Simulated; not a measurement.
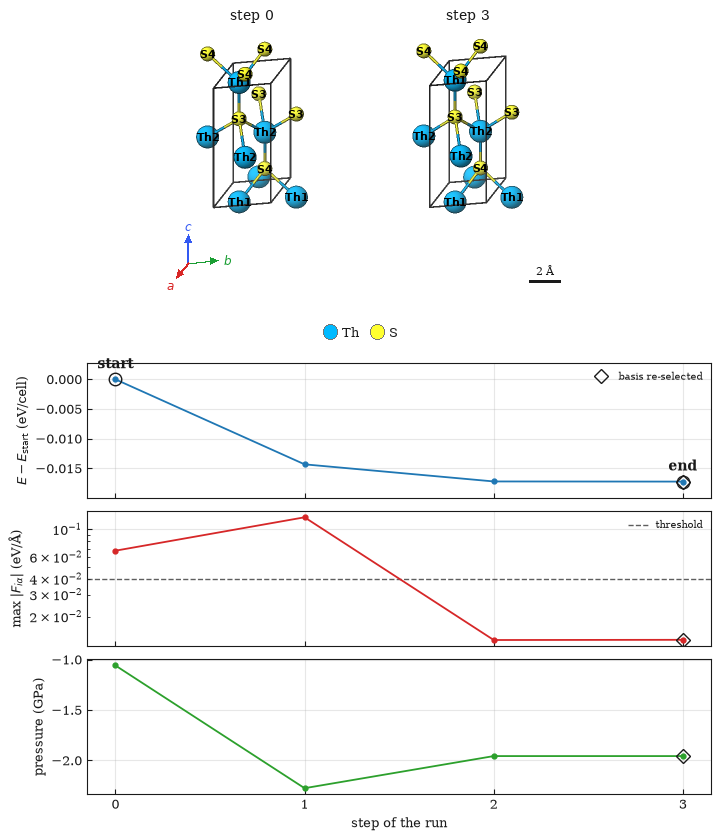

First and last geometry of a relaxation of a crystal of ThS (built on the wurtzite type) (coarse preliminary run), with the history of the run. A ball-and-stick model of the cell of the calculation, seen from a free direction.

Case: volume 28.185 Å^3/atom.

These are results of an electronic-structure code, DFT PBEsol, scalar-relativistic, plane waves, PAW, not measurements. Settings: plane-wave cutoff 420 eV; k-point mesh 6 × 6 × 4; occupations gaussian; smearing width 0.05 eV; no spin polarisation; cell relaxed at fixed volume; force threshold 0.04 eV/Å; at most 40 steps.

**Did the run converge, and what did it change?**

It converged. The energy falls by 17.2 meV per cell of the calculation in 2 accepted moves (3 points after the start). Largest force component: 0.067 eV/Å at the start, 0.013 eV/Å at the end. The pressure goes from −1.06 to −1.96 GPa. The SCF was repeated once at an unchanged geometry on a basis and grid sized afresh for the cell, which shifted the energy by less than 0.05 meV per cell of the calculation at most. The largest moves relative to the cell, 0.013 Å, are those of Th1, Th2, S3 and S4. S4 goes along +c. By element the largest moves are S 0.013 Å, Th 0.013 Å. The drawn cell changes at constant volume: a = b 3.835 → 3.798 Å (−1.0 %), c 8.853 → 9.026 Å (+2.0 %). Some distances before and after: Th1–S3 2.692 → 2.718 Å, Th1–S4 2.812 → 2.833 Å. The space group stays P6_3mc (No. 186). The run took of the order of 50 core-seconds on a shared host.
